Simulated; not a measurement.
**Zr2NbN3: single-point calculation**

Zr2NbN3 (P-4m2, 6 atoms in the cell), computed with DFT PBE, scalar-relativistic, plane waves, PAW, spin-polarised.

The structure was made by a generator, so it may or may not be a known phase. Figures and captions count atoms from 1; the log counts them from 0 in places.

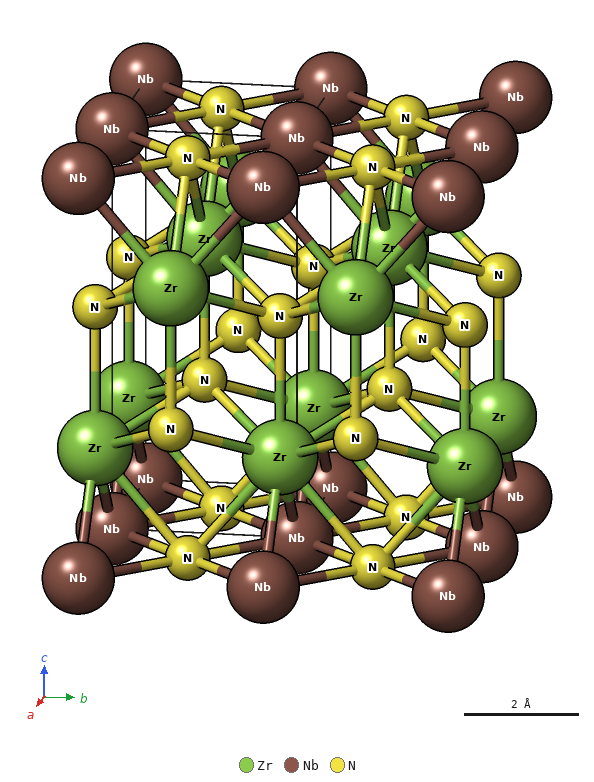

**Figure 1.** The structure as given in the input (ball-and-stick view of the cell of the calculation, repeated 2 × 2 × 1, seen slightly off an axis). Near neighbours in the crystal (not all of them lie inside the picture): Zr has 7 N at 2.50 to 2.58 Å and 2 Nb at 2.54 Å; Nb has 4 N at 2.34 Å and 4 Zr at 2.54 Å; N has 4 Nb at 2.34 Å and 4 Zr at 2.54 Å; N has 5 Zr at 2.50 to 2.58 Å.

The input:
```yaml
crystal:
  lattice:
    - [3.30620532, 0.0, 0.0]
    - [0.0, 3.30620532, 0.0]
    - [0.0, 0.0, 7.29732973]
  atoms:
    - { symbol: Zr, position: [0.0, 0.5, 0.73650002] }
    - { symbol: Zr, position: [0.5, 0.0, 0.26349998] }
    - { symbol: Nb, position: [0.0, 0.0, 0.0] }
    - { symbol: "N", position: [0.5, 0.5, 0.0] }
    - { symbol: "N", position: [0.0, 0.5, 0.38350001] }
    - { symbol: "N", position: [0.5, 0.0, 0.61649999] }
basis:
  ecutwfc: 420
kpoints:
  mp_grid: { grid: [6, 6, 4] }
hamiltonian:
  xc: pbe
scf:
  occupations: { method: gaussian, width: 0.1 }
  lower_state_search: "off"
output:
  forces: true
  stress: true
  eigenvalues: true
  populations: true
magnetization:
  spin_polarized: true
```

Command:
```bash
dft run input.yaml --threads 1 --pin off --max-ram 2560MiB --backend cpu --events-out ev --progress --plain --runs-dir out
```

Output:
```
band count auto-derived: 36 (N_el = 52.0; filled up to band 26; 32 by the electrons, moments and atoms)
Engine: dft, x86_64-unknown-linux-gnu
Pseudopotentials: kind: paw
Pseudopotential: Zr, paw, valence charge 12, recommended cutoff 420 eV (normal), Zr.paw
Pseudopotential: Nb, paw, valence charge 13, recommended cutoff 420 eV (normal), Nb.paw
Pseudopotential: N, paw, valence charge 5, recommended cutoff 420 eV (normal), N.paw
Functional definition: PBE
  parameter kappa = 0.804
  parameter beta = 0.06672455060314922
  exchange = pbe_x(kappa = kappa, mu = beta*pi^2/3)
  correlation = pbe_c(beta = beta)
Crystal: 6 atoms, lattice volume = 79.767 Å³
Basis set: ecut = 420 eV, 1585 PW (Γ), exchange–correlation on 48×48×100 points (8 copies of the dense FFT grid, shifted against one another)
Bands: 36, of which v1, the nominal top of the filled ones, is band 26 counted from 1 (25 counted from 0)
Symmetry: 8 space group operations
Space group: P-4m2 (ITA 115), of the structure as read, at distance tolerance 4.3e-5 Å
k-points: 30 of 144 (time reversal used)
Non-local potential: Zr, projectors of the file, l = 0: 3, l = 1: 2, l = 2: 2, l = 3: 2
Non-local potential: Nb, projectors of the file, l = 0: 3, l = 1: 2, l = 2: 2, l = 3: 1
Non-local potential: N, projectors of the file, l = 0: 2, l = 1: 2, l = 2: 1
PAW form: soft (Blöchl's): semilocal exchange-correlation on the pseudo side does not see the compensation charge
PAW one-centre angular grid: Zr, 590 points (default); XC on 64 Gauss nodes
PAW one-centre angular grid: Nb, 590 points (default); XC on 64 Gauss nodes
PAW one-centre angular grid: N, 110 points (default); XC on 64 Gauss nodes
Initial density: superposition of atomic densities (chi_scale 0.1, normalization cell, long waves kept (reshape's long-wave potential 0.44 eV rms))
Initial wavefunctions: pseudopotential atomic-orbital guess
Functional: x = pbe(κ = 0.804, μ = 0.2195149727645171), c = pbe(β = 0.06672455060314922)
SCF iter   1: F=—  HF=-14074.236129 eV  |F-HF|=—  |Δ(HF+E_count)|=         —  Δρ=5.68e-2 (↑5.68e-2 ↓5.68e-2)  dr2=3.25e1  dr2_m=0.00e0  M=0.000 μB ∫|m|=0.000 μB  β_m=0.30  ethr=3.10e-3  ⟨swp⟩=5.6  Hψ=4453  notcnv=0  defer=11
preconditioner: auto → Kerker (q_TF=auto, 2.541 Å⁻¹)  [metal: Δε(μ)=0.046 eV  Ē_g=7.769 eV  σ=0.100 eV  W_gap=0.26  n_scr=16 (ndim 8)  ℏωp=22.0 eV  f_vac=0.000  D(μ)=4.12/eV (n_scr^D=38)]
spin=Collinear: Kerker preconditioning applied to the charge; magnetization (m = ρ↑ − ρ↓) channel mixes plain (no charge-response kernel on spin).
SCF iter   2: F=—  HF=-14072.130509 eV  |F-HF|=—  |Δ(HF+E_count)|=    2.11e0  Δρ=1.92e-2 (↑1.92e-2 ↓1.92e-2)  dr2=2.59e0  dr2_m=0.00e0  M=0.000 μB ∫|m|=0.000 μB  β_m=0.33  ethr=3.10e-3  ⟨swp⟩=2.1  Hψ=1883  notcnv=0  defer=120
SCF iter   3: F=—  HF=-14071.899721 eV  |F-HF|=—  |Δ(HF+E_count)|=   2.31e-1  Δρ=1.37e-2 (↑1.37e-2 ↓1.37e-2)  dr2=1.41e0  dr2_m=0.00e0  M=0.000 μB ∫|m|=0.000 μB  β_m=0.59  ethr=3.10e-3  ⟨swp⟩=1.7  Hψ=1125  notcnv=0  defer=107
SCF iter   4: F=—  HF=-14068.547338 eV  |F-HF|=—  |Δ(HF+E_count)|=    3.35e0  Δρ=5.10e-2 (↑5.10e-2 ↓5.06e-2)  dr2=2.43e0  dr2_m=1.76e0  M=4.915 μB ∫|m|=4.915 μB  ethr=2.72e-3  ⟨swp⟩=2.8  Hψ=1796  notcnv=0  defer=107
Mixer restart at iter 4: flushing history
SCF iter   5: F=—  HF=-14071.163247 eV  |F-HF|=—  |Δ(HF+E_count)|=         —  Δρ=2.19e-2 (↑1.97e-2 ↓2.19e-2)  dr2=2.58e-1  dr2_m=3.01e-1  M=2.525 μB ∫|m|=2.536 μB  β_m=0.59  ethr=2.72e-3  ⟨swp⟩=3.8  Hψ=4362  notcnv=0  defer=174
SCF iter   6: F=—  HF=-14071.383898 eV  |F-HF|=—  |Δ(HF+E_count)|=   2.21e-1  Δρ=1.37e-2 (↑1.32e-2 ↓1.37e-2)  dr2=3.23e-2  dr2_m=1.27e-1  M=2.045 μB ∫|m|=2.071 μB  β_m=0.79  ethr=4.96e-4  ⟨swp⟩=2.1  Hψ=2803  notcnv=0  defer=206
SCF iter   7: F=—  HF=-14071.543201 eV  |F-HF|=—  |Δ(HF+E_count)|=   1.59e-1  Δρ=9.15e-3 (↑9.15e-3 ↓7.14e-3)  dr2=1.53e-1  dr2_m=3.68e-2  M=1.352 μB ∫|m|=1.409 μB  β_m=0.90  ethr=6.22e-5  ⟨swp⟩=2.0  Hψ=3758  notcnv=0  defer=206
SCF iter   8: F=—  HF=-14071.597747 eV  |F-HF|=—  |Δ(HF+E_count)|=   5.45e-2  Δρ=6.37e-3 (↑3.32e-3 ↓6.37e-3)  dr2=6.81e-2  dr2_m=9.22e-3  M=0.867 μB ∫|m|=0.940 μB  β_m=0.90  ethr=6.22e-5  ⟨swp⟩=2.6  Hψ=3871  notcnv=0  defer=207
SCF iter   9: F=—  HF=-14071.605840 eV  |F-HF|=—  |Δ(HF+E_count)|=   8.09e-3  Δρ=2.52e-3 (↑2.40e-3 ↓2.52e-3)  dr2=6.72e-3  dr2_m=2.94e-3  M=0.671 μB ∫|m|=0.717 μB  β_m=0.92  ethr=6.22e-5  ⟨swp⟩=2.0  Hψ=3222  notcnv=0  defer=177
SCF iter  10: F=—  HF=-14071.610434 eV  |F-HF|=—  |Δ(HF+E_count)|=   4.59e-3  Δρ=1.65e-3 (↑1.65e-3 ↓8.19e-4)  dr2=2.06e-3  dr2_m=8.87e-4  M=0.521 μB ∫|m|=0.546 μB  β_m=0.92  ethr=1.29e-5  ⟨swp⟩=2.0  Hψ=3084  notcnv=0  defer=177
SCF iter  11: F=—  HF=-14071.611915 eV  |F-HF|=—  |Δ(HF+E_count)|=   1.48e-3  Δρ=7.71e-4 (↑5.83e-4 ↓7.71e-4)  dr2=3.75e-4  dr2_m=2.95e-4  M=0.419 μB ∫|m|=0.434 μB  β_m=0.96  ethr=3.95e-6  ⟨swp⟩=2.1  Hψ=3367  notcnv=0  defer=177
SCF iter  12: F=—  HF=-14071.612783 eV  |F-HF|=—  |Δ(HF+E_count)|=   8.68e-4  Δρ=3.61e-4 (↑3.50e-4 ↓3.61e-4)  dr2=1.69e-4  dr2_m=8.27e-5  M=0.324 μB ∫|m|=0.333 μB  β_m=0.98  ethr=7.21e-7  ⟨swp⟩=2.1  Hψ=3579  notcnv=0  defer=177
SCF iter  13: F=—  HF=-14071.613177 eV  |F-HF|=—  |Δ(HF+E_count)|=   3.94e-4  Δρ=2.00e-4 (↑2.00e-4 ↓1.99e-4)  dr2=7.60e-5  dr2_m=2.30e-5  M=0.231 μB ∫|m|=0.237 μB  β_m=0.99  ethr=3.25e-7  ⟨swp⟩=2.2  Hψ=3590  notcnv=0  defer=177
SCF iter  14: F=—  HF=-14071.613399 eV  |F-HF|=—  |Δ(HF+E_count)|=   2.22e-4  Δρ=8.95e-5 (↑8.95e-5 ↓8.11e-5)  dr2=2.86e-6  dr2_m=5.10e-6  M=0.130 μB ∫|m|=0.133 μB  β_m=1.00  ethr=1.46e-7  ⟨swp⟩=2.5  Hψ=3798  notcnv=0  defer=188
SCF iter  15: F=—  HF=-14071.613456 eV  |F-HF|=—  |Δ(HF+E_count)|=   5.68e-5  Δρ=4.89e-5 (↑4.20e-5 ↓4.89e-5)  dr2=1.14e-6  dr2_m=1.43e-6  M=0.070 μB ∫|m|=0.071 μB  β_m=1.00  ethr=5.49e-9  ⟨swp⟩=3.1  Hψ=5003  notcnv=0  defer=188
Mixer restart at iter 15: flushing history
SCF iter  16: F=—  HF=-14071.613478 eV  |F-HF|=—  |Δ(HF+E_count)|=         —  Δρ=1.24e-5 (↑1.24e-5 ↓1.24e-5)  dr2=5.63e-7  dr2_m=0.00e0  M=0.000 μB ∫|m|=0.000 μB  β_m=1.00  ethr=2.20e-9  ⟨swp⟩=6.6  Hψ=4996  notcnv=0  defer=83
SCF iter  17: F=—  HF=-14071.613478 eV  |F-HF|=—  |Δ(HF+E_count)|=   1.73e-9  Δρ=1.16e-5 (↑1.16e-5 ↓1.16e-5)  dr2=7.75e-7  dr2_m=0.00e0  M=0.000 μB ∫|m|=0.000 μB  β_m=0.77  ethr=1.08e-9  ⟨swp⟩=2.0  Hψ=1729  notcnv=0  defer=83
SCF iter  18: F=-14071.613478 eV  HF=-14071.613478 eV  |F-HF|=1.37e-8  |Δ(HF+E_count)|=   9.05e-8  Δρ=2.38e-6 (↑2.38e-6 ↓2.38e-6)  dr2=2.04e-8  dr2_m=0.00e0  M=0.000 μB ∫|m|=0.000 μB  ethr=1.92e-10  ⟨swp⟩=8.1  Hψ=4815  notcnv=0
the search or the solves at the SCF's close seem to have found levels that the self-consistency loop had missed (the run counts 2). By its estimate they hold under 1e-12 electrons; where the run keeps them, the occupations were computed again with them
SCF 1 converged in 18 iterations: F = -14071.613478 eV  dr2 = 2.04e-8
  greatest PAW one-centre occupation: 0.998 electrons in one spin orbital (limit 2), on the Nb atom at site 2 (counted from 0), in its partial waves of l = 0
```

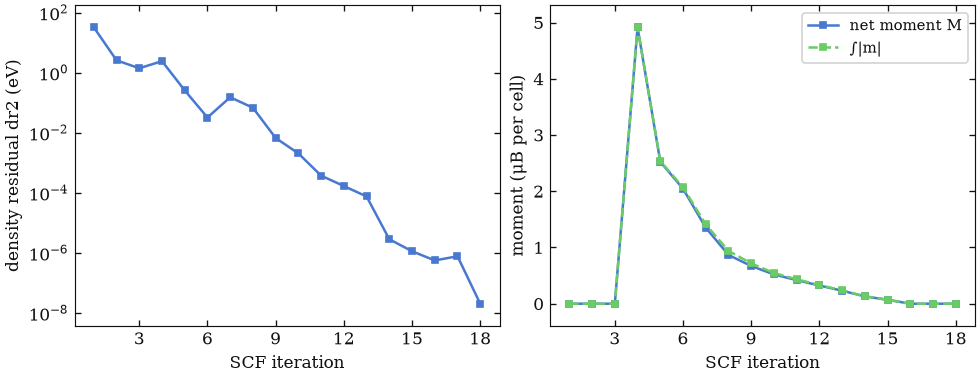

**Figure 2.** Convergence of the self-consistent field: density residual dr2 and magnetic moment against the SCF iteration. The residual comes down, with one marked jump up, by a factor of about 5, at step 7. The net moment starts and ends at 0.0 μB per cell, with excursions between 0.0 and 4.9 on the way, and ∫|m| falls to zero.

```
SCF converged after 18 iterations
Magnetization: 0.0000 μB (26.0000 up, 26.0000 down)
Absolute magnetization: 0.0000 μB (∫|ρ↑−ρ↓|)
Spin contamination: 0.0000 ħ² per cell (⟨S²⟩ above its minimum at these occupations)
Per-site moments (μB) at R_I (Å): [(0.0, 1.0297896976140284), (0.0, 1.0297896976140284), (0.0, 0.9643590832289038), (0.0, 0.9643590832289038), (0.0, 1.0297896976140284), (0.0, 1.0297896976140284)]
Free energy (F): -14071.613478 eV
Harris-Foulkes:  -14071.613478 eV  (|F-HF|=1.37e-8)
Internal energy: -14071.583345 eV  (E = F + TS)
E sigma→0 (E₀):  -14071.598412 eV
Entropy (-TS):   -0.030133 eV (-5.022 meV/atom)
Fermi energy:    14.222083 eV
--- Per-component energies (eV) ---
  E_band       = -206.279490
  E_kinetic    = 1444.208006
  E_local      = -2574.751484  (includes V_loc(G=0)·N_el)
  E_nonlocal   = 417.917610
  E_hartree    = 825.898736
  E_xc         = -678.056206
  E_vxc        = -822.689880  (∫ρ·V_xc dr)
  E_paw        = -9360.892332  (= ΣΔE_a)
  E_vpaw       = -322.761579  (= ΣTr[D̂ρ^β])
  E_aug_tail   = 0.000325  (compensation charges beyond the density's cutoff)
  E_ewald      = -4145.908001
  E_smearing   = -0.030133  (= −TS)
  E_closure    = 0.000000  (closes the sum)
  Σ components = -14071.613478   (vs F -14071.613478, Δ=0.00e0)
--- Forces (eV/Å), atoms counted from 1 ---
  atom   1  Zr     0.00000000    -0.00000000    -7.97345878
  atom   2  Zr    -0.00000000    -0.00000000     7.97345878
  atom   3  Nb     0.00000000     0.00000000    -0.00000000
  atom   4  N      0.00000000     0.00000000    -0.00000000
  atom   5  N      0.00000000     0.00000000    -2.09805017
  atom   6  N      0.00000000    -0.00000000     2.09805017
  max |Σ_I F_I| component: 8.75e-16 eV/Å
--- Stress (GPa, compression-positive) ---
      -17.425454       0.000000       0.000000
        0.000000     -17.425454      -0.000000
        0.000000      -0.000000       9.365433
  P = ⅓ Tr σ = -8.4952 GPa (-84.952 kbar)
--- Band table (eV; the first three rows and the last of 60) ---
  k-point 0 ↑: bands = ["-40.5900", "-34.3368", "-34.3076", "-16.8953", "-16.8381", "-16.8381", "-12.5913", "-12.2286", "-12.1627", "-12.1627", "-12.1020", "-12.1020", "-1.0854", "1.1030", "2.0805", "9.7508", "10.1270", "11.0230", "11.0230", "11.1753", "12.6091", "12.6091", "12.6939", "13.3340", "13.4886", "13.4886", "14.4746", "14.4746", "14.9906", "15.1910", "15.8720", "17.2256", "18.0112", "18.0235", "18.7212", "18.8623"]
  k-point 1 ↑: bands = ["-40.5900", "-34.3383", "-34.3061", "-16.8961", "-16.8381", "-16.8381", "-12.5630", "-12.2575", "-12.1660", "-12.1660", "-12.0987", "-12.0987", "-1.0588", "1.0531", "2.0992", "9.5320", "10.3038", "11.0274", "11.0274", "11.3690", "12.5477", "12.5477", "12.5999", "13.4798", "13.5663", "13.5663", "14.4845", "14.4845", "14.8870", "14.9931", "15.6064", "17.6764", "17.9862", "18.3593", "18.7012", "18.7012"]
  k-point 2 ↑: bands = ["-40.5900", "-34.3397", "-34.3047", "-16.8969", "-16.8381", "-16.8381", "-12.5280", "-12.2930", "-12.1690", "-12.1690", "-12.0957", "-12.0957", "-1.0313", "1.0036", "2.1165", "9.3761", "10.5111", "11.0315", "11.0315", "11.3688", "12.4946", "12.4946", "12.6417", "13.6332", "13.6332", "13.7436", "14.4975", "14.4975", "14.5318", "14.9955", "15.2649", "17.9524", "18.3524", "18.5567", "18.5567", "18.7973"]
  k-point 29 ↓: bands = ["-40.5317", "-34.2666", "-34.2666", "-17.1348", "-17.1348", "-16.9315", "-12.5225", "-12.5138", "-12.5095", "-12.3013", "-12.3013", "-12.1884", "-0.7713", "1.9513", "1.9513", "9.7362", "9.7362", "9.9639", "10.8059", "11.1492", "12.0325", "12.0325", "12.9012", "13.1024", "13.4362", "13.5817", "13.5817", "16.2193", "16.9725", "18.0863", "18.1949", "18.7356", "18.9570", "18.9570", "19.5637", "19.5637"]
--- Löwdin populations: 6 sites ---
  site symbol       q [e]    m [muB]
     0     Zr     11.1318     0.0000
     1     Zr     11.1318     0.0000
     2     Nb     12.6634     0.0000
     3      N      5.6527     0.0000
     4      N      5.6183     0.0000
     5      N      5.6183     0.0000
  spilling = 0.003532 (of n_electrons = 52.000000)
```

File populations.tsv:
```
# site	symbol	l	j	q_up	q_dn
# orbitals = lowdin
# n_electrons = 52.000000
# spilling = 0.003532
0	Zr	0_4S	-	0.962665	0.962665
0	Zr	0_5S	-	0.236778	0.236778
0	Zr	1_4P	-	2.980567	2.980567
0	Zr	2_4D	-	1.385878	1.385878
1	Zr	0_4S	-	0.962665	0.962665
1	Zr	0_5S	-	0.236778	0.236778
1	Zr	1_4P	-	2.980567	2.980567
1	Zr	2_4D	-	1.385878	1.385878
2	Nb	0_4S	-	0.935783	0.935783
2	Nb	0_5S	-	0.277458	0.277458
2	Nb	1_4P	-	2.961950	2.961950
2	Nb	2_4D	-	2.156524	2.156524
3	N	0_2S	-	0.765069	0.765069
3	N	1_2P	-	2.061267	2.061267
4	N	0_2S	-	0.846212	0.846212
4	N	1_2P	-	1.962963	1.962963
5	N	0_2S	-	0.846212	0.846212
5	N	1_2P	-	1.962963	1.962963
```

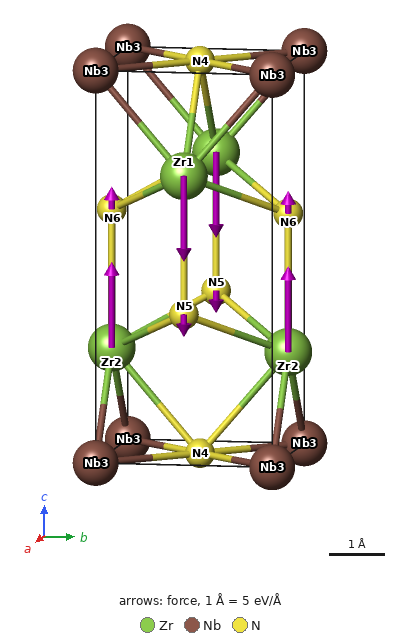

**Figure 3.** Forces on the atoms as pink arrows (ball-and-stick view of the cell of the calculation, seen slightly off an axis; atoms are numbered from 1 in the order of the input). The largest act on Zr1, Zr2 (7.97 eV/Å). The geometry is not a stationary point of this energy.

Results in brief:

- outcome: converged
- space group (tolerance 0.01 Å): P-4m2 (115)
- electrons treated: 52
- free energy: −14071.6135 eV
- Fermi energy: 14.222 eV
- gap on the k-point mesh: none (metallic)
- net moment of the cell: 0.00 μB
- integrated absolute moment: 0.00 μB
- pressure: −8.50 GPa
- largest force (length of the vector): 7.973 eV/Å
- hardware: 1 thread of Intel Xeon @ 2.50GHz (Skylake/Cascade Lake), 12 GiB of memory available, shared host
- wall time: 42 s
- peak memory: 0.47 GiB

Warnings of the run: spin is on but no starting moments are given; the state was not tested for a lower one.
